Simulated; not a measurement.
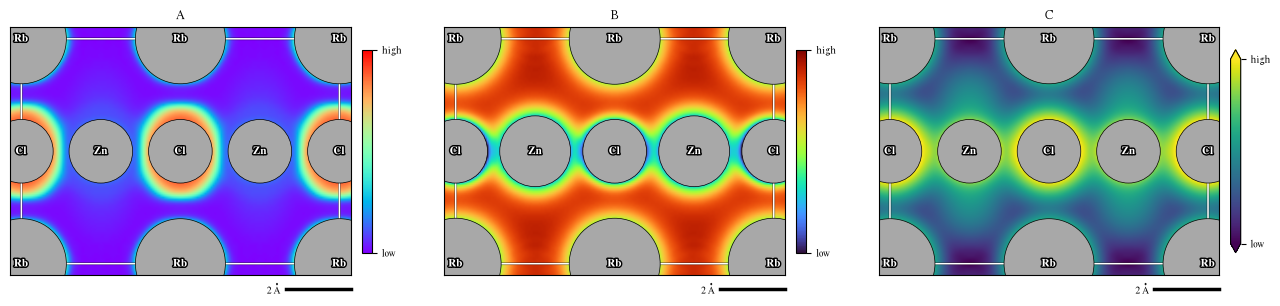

RbZnCl$_{3}$: 3 fields on the (110) plane of the calculation cell, with unlabelled colour scales. Grey discs cover the atomic cores.

Space group Pm-3m (the run itself found P1); started from the cubic perovskite prototype, which need not be the ambient phase; changed on purpose from its base cell (shaken).

Computed with an electronic-structure code, DFT, PBEsol, plane waves, PAW.

Match the panels to the quantities (electron localisation function, electrostatic potential energy of an electron and valence pseudo-density).

Panel A: electron localisation function. Panel B: electrostatic potential energy of an electron (low next to the atoms, rising into the space between them). Panel C: valence pseudo-density. From the grid: Zn–Cl (2.45 Å): ρ is about 0.39 e/Å³ halfway, with its minimum of 0.31 e/Å³ about 1.1 Å from Zn; the ELF peaks at about 0.85 in the valence shell of Cl, 0.8 Å from its nucleus, and is about 0.35 at the midpoint. Rb–Cl (3.46 Å): ρ at the midpoint is about 0.06 e/Å³; the ELF is about 0.05 at the midpoint: a largely ionic contact.

Run time: the PBEsol relaxation behind this (10 atoms in its input) took 63 s of wall time on 2 threads of Arm Neoverse V2, with a peak memory of 0.56 GiB. The command was `dft run input.yaml --threads 2 --pin off --max-ram 2211MiB --backend cpu --events-out ev --progress --plain --runs-dir out`. The host was shared with other jobs. The program was a development build.
